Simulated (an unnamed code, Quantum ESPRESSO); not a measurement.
# 1T-ZrS2, 2 layers, AA stacking: the energy at a withheld member of a series

Method. Quantum ESPRESSO 7.5, PBE-D3(BJ), GBRV ultrasoft. Cell and atoms are first relaxed with a D3(BJ) correction; each strained cell is then held and the atoms relax in it. A periodic run with 15 Å of vacuum in the starting cell gives the vacuum levels, and bands follow along a path. The series steps biaxial strain. Energies count from the lowest.

| biaxial strain | energy (eV) |
| --- | --- |
| -4 % | 0.2309 |
| -3 % | 0.1272 |
| -2 % | 0.0553 |
| -1 % | 0.0137 |
| 0 % | 0.0000 |
| 1 % | 0.0131 |
| 2 % | 0.0512 |
| 3 % | 0.1118 |

**Question.** What is the energy at 4 %?

**Fit.** The rows at 2 % and 3 % give a slope of (0.1118 − (0.0512))/(3 − (2)) = 0.0606, so a straight line gives 0.1724 eV. A parabola through these and the row at 1 % gives 0.1949 eV.

What the calculation gave: 0.1948 eV. The line misses by −0.0224 and the parabola by +0.0001 eV. The parabola does better.

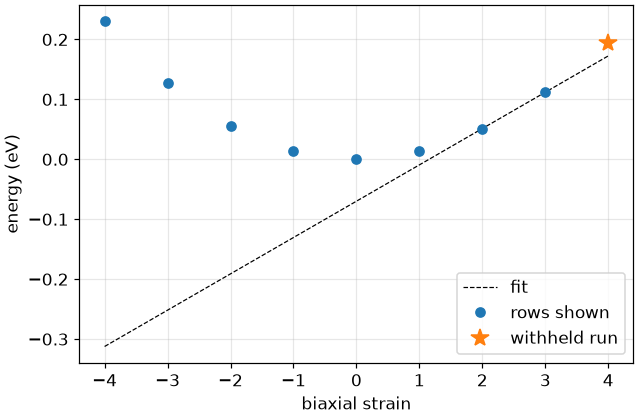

The rows shown, the fit and the withheld run.

Caveats: Semilocal gaps are too small; the 1×1 cell can't ripple over many cells under compression as a free sheet would. No spin-orbit coupling.

Wall times in the study that this comes from, which may hold more runs than are used here (ZrS2, 6 atoms), all on 4 MPI ranks of Arm Neoverse V1, shared host:

| program | run | level | k-mesh | cutoff | runs | wall time |
| --- | --- | --- | --- | --- | --- | --- |
| Quantum ESPRESSO's pw.x | relaxation of atoms | PBE-D3(BJ) | 12×12×1 | 50 Ry | 9 | 55 s to 17 min each |
| Quantum ESPRESSO's pw.x | SCF | PBE | 12×12×1 | 40 Ry | 9 | 38 to 45 s each |
| Quantum ESPRESSO's pp.x | post-processing | PBE | – | – | 9 | 1.1 s each |
| Quantum ESPRESSO's pw.x | bands at fixed density | PBE | – | 40 Ry | 9 | 43 to 46 s each |

Each time is that of one step. Some steps read the files of earlier runs, which need not all be listed here.
